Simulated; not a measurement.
# honeycomb ZnSe monolayer: electron bands

Honeycomb ZnSe monolayer; a = 4.064 Å in the plane. These bands were calculated with the PBE functional (a plane-wave cutoff of 420 eV and 12 × 12 × 1 k-points). Zero is the top of the valence band.

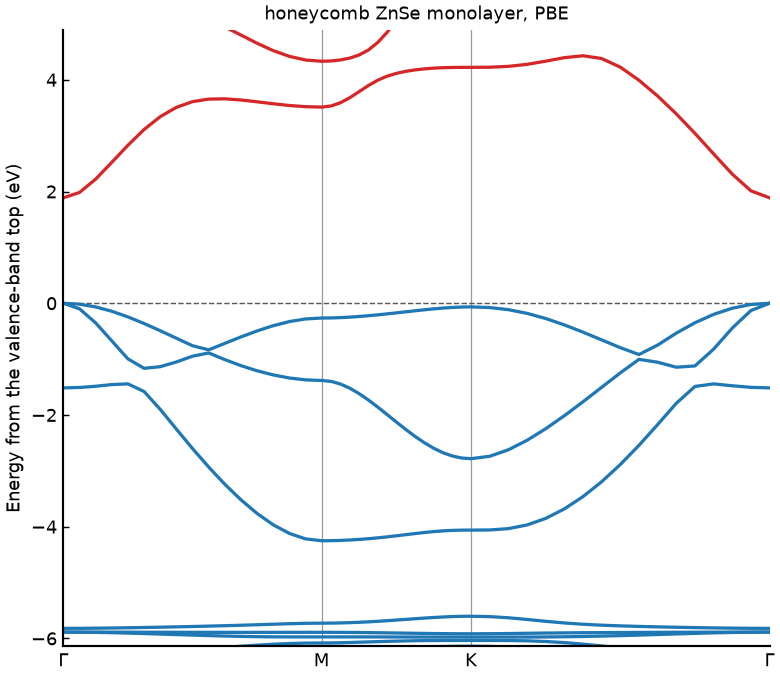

Both band edges lie at Γ on this path. The smallest gap on the path, 1.89 eV, is a vertical one to within 0.01 eV. The top valence bands (3 of them) reach down to −4.3 eV. PBE as a rule gives too small a gap, so the measured one is probably larger. The run leaves out spin–orbit coupling, which splits some of these bands by up to a few tenths of an eV.

Measured cost: 3.2 s on 2 threads of AMD EPYC 9R45 (Zen 5), shared host (SCF, bands and DOS, PBE-D3(BJ), ZnSe, 2 atoms, k-mesh 12×12×1, cutoff 420 eV).
